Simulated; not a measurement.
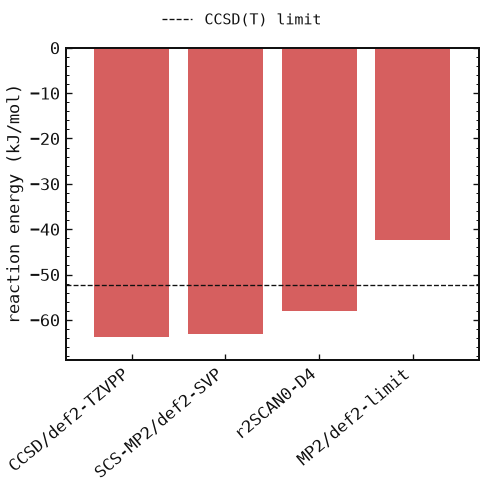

Electronic reaction energy of SiHOBr₂Cl (O[Si](Cl)(Br)Br) + HF (F) → SiHOBrClF (O[Si](F)(Cl)Br) + HBr (Br) (SMILES in brackets) at several levels (functionals in def2-TZVPP unless a basis is named), isolated molecules at PBE0-D4 triple-zeta geometries, minima by their frequencies, no zero-point or thermal terms. The line is frozen-core CCSD(T) at the basis limit (MP2 extrapolated from triple and quadruple zeta, plus CCSD(T) less MP2 in a smaller set). The distance of CCSD/def2-TZVPP and SCS-MP2/def2-SVP to the limit includes basis error. The limit lies 7.8 kJ/mol from CCSD(T)/def2-TZVPP, so the line itself is uncertain by a part of that.

> What do zero-point energy and temperature add?

Zero-point change −4.3 kJ/mol; at 298.15 K and 1 bar the CCSD(T) limit plus thermal terms gives an enthalpy of reaction of −58.3 and a free energy of −58.9 kJ/mol (harmonic PBE0-D4 modes, ideal gas).

> Give the values.

```tsv
level	kJ/mol	less CCSD(T) limit
CCSD/def2-TZVPP	−63.8	−11.4
SCS-MP2/def2-SVP	−63.1	−10.8
r2SCAN0-D4	−58.0	−5.6
MP2/def2-limit	−42.5	9.9
CCSD(T) limit	−52.4	0.0
```

Note: no scalar relativity up to krypton; outer-core shells are correlated without core-valence functions, which makes the correlated values less sure.
